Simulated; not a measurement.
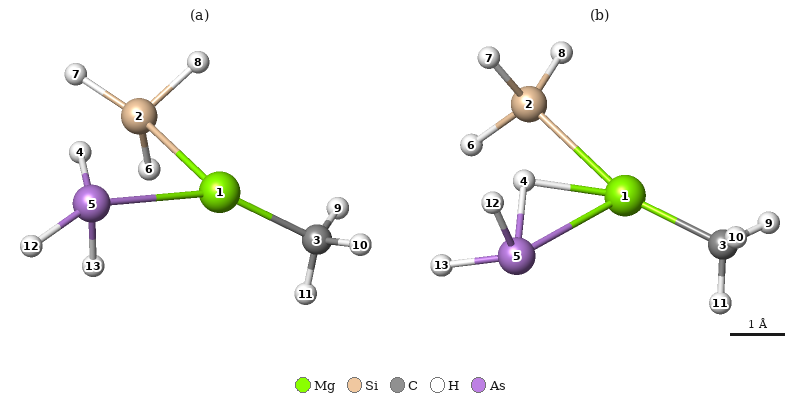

The structure of CH₉AsMgSi before (left) and after (right) a constrained relaxation, at one scale.

The picture is a ball-and-stick view, seen from a free direction.

The reaction that was planned forms Mg1–As5, Si2–H4 and breaks Mg1–Si2, H4–As5 (atoms numbered from 1 in input order).

All numbers below come from RKS PBE0-D4/def2-SVP.

Input file:
```yaml
crystal:
  periodic: [false, false, false]
  atoms:
    - {symbol: Mg, position_ang: [-0.917700, -0.046300, 0.008500]}
    - {symbol: Si, position_ang: [1.429300, 0.666500, 1.156300]}
    - {symbol: C, position_ang: [-1.628800, -2.024000, 0.373100]}
    - {symbol: H, position_ang: [0.973200, 1.812600, -0.477800]}
    - {symbol: As, position_ang: [-0.332400, 1.994800, -1.738000]}
    - {symbol: H, position_ang: [2.091600, -0.633200, 0.857600]}
    - {symbol: H, position_ang: [2.566300, 1.569200, 1.430700]}
    - {symbol: H, position_ang: [0.840200, 0.516000, 2.520600]}
    - {symbol: H, position_ang: [-1.257700, -2.379400, 1.335600]}
    - {symbol: H, position_ang: [-2.712200, -2.146900, 0.379600]}
    - {symbol: H, position_ang: [-1.234100, -2.699200, -0.391900]}
    - {symbol: H, position_ang: [-0.160300, 2.617800, -3.164200]}
    - {symbol: H, position_ang: [0.342500, 0.752100, -2.289900]}
basis:
  gaussian: {orbitals: def2-SVP}
hamiltonian: {xc: pbe0, dispersion: d4}
relax: {f_tol: 0.04, max_steps: 150, escape_saddle: false, constraints: [{distance: [0, 4]}, {distance: [1, 3]}, {distance: [0, 1]}, {distance: [3, 4]}]}
```

Command:
```bash
dft run in.yaml --threads 8 --pin off --events-out ev --progress --plain --max-ram 19148MiB
```

Q: Summarise the run.

A: Over 22 geometry steps the energy falls by 16.6 kcal/mol. Largest force component left free by the constraints: 0.65 eV/Å at the start, 0.034 eV/Å at the end. The forces were under the threshold at step 18 (counted from 0), but the run went on from there. The atom that moves furthest after the best rigid fit is H6 (1.52 Å). Largest moves by element: H 1.52 Å, As 1.28 Å, Mg 0.83 Å, C 0.41 Å, Si 0.35 Å. Near-neighbour distances that change, for instance: Mg1–H4 2.696 → 1.921 Å, As5–H12 1.566 → 1.520 Å, Mg1–C3 2.133 → 2.090 Å, Si2–H7 1.477 → 1.507 Å. Among the angles between lasting bonds that change: Mg1–As5–H13 73.6° → 120.4°, Mg1–As5–H12 153.8° → 109.3°, Si2–Mg1–C3 117.4° → 160.3°. Cost: 97 s on 8 threads of Intel Xeon @ 2.50GHz, with other jobs on the host.
